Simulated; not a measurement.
# As on the C site in SiC: how the atoms around it move

As on the C site in SiC, a crystal with space group F4̄3m: charge state +1, in a supercell of 54 atoms. The atoms were relaxed with r²SCAN.

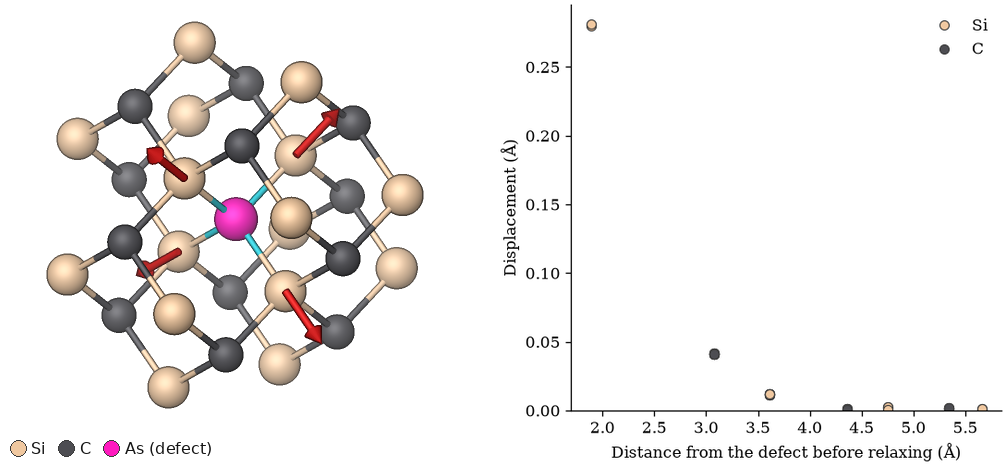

Left: the surroundings of the defect before relaxing, with arrows 5 times as long as the displacements. Right: how far each other atom moves.

The nearest neighbours of the As atom are four Si. Their distance from it grows from 1.89 to 2.17 Å on average. The largest displacement of another atom is 0.28 Å; beyond 4.6 Å, half the shortest distance between a defect and its periodic image, no atom moves by more than 0.01 Å.

Measured cost: 2.4 min on 4 threads of Arm Neoverse V1, shared host (relaxation of atoms, r2SCAN, Si27AsC26, 54 atoms, charge +1, k-mesh 2×2×2, cutoff 500 eV).
